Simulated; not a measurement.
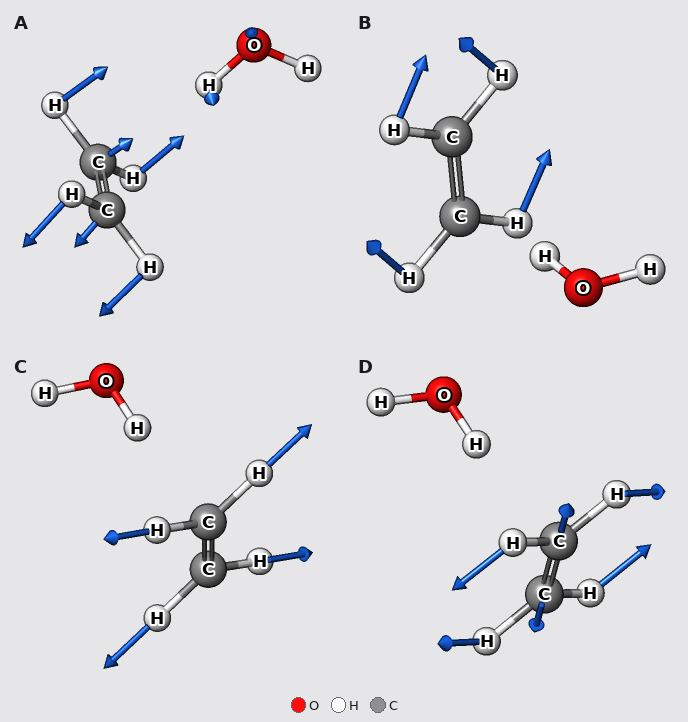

4 normal modes of one molecule or complex, as arrows. Harmonic vibrations computed with RKS PBE0-D4/def2-TZVP at a stationary point of the same level.

Match the panels to the wavenumbers 61 cm⁻¹, 1468 cm⁻¹, 1697 cm⁻¹, 3161 cm⁻¹.

Answer. A: 61 cm⁻¹
B: 1468 cm⁻¹, H–C–H bending
C: 3161 cm⁻¹, in-phase stretching of 4 C–H bonds
D: 1697 cm⁻¹

Run time: the PBE0-D4/def2-TZVP vibrational analysis behind this (9 atoms in its input) took 61 s of wall time on 2 threads of Arm Neoverse V1. The host was shared, and the program was a development build.
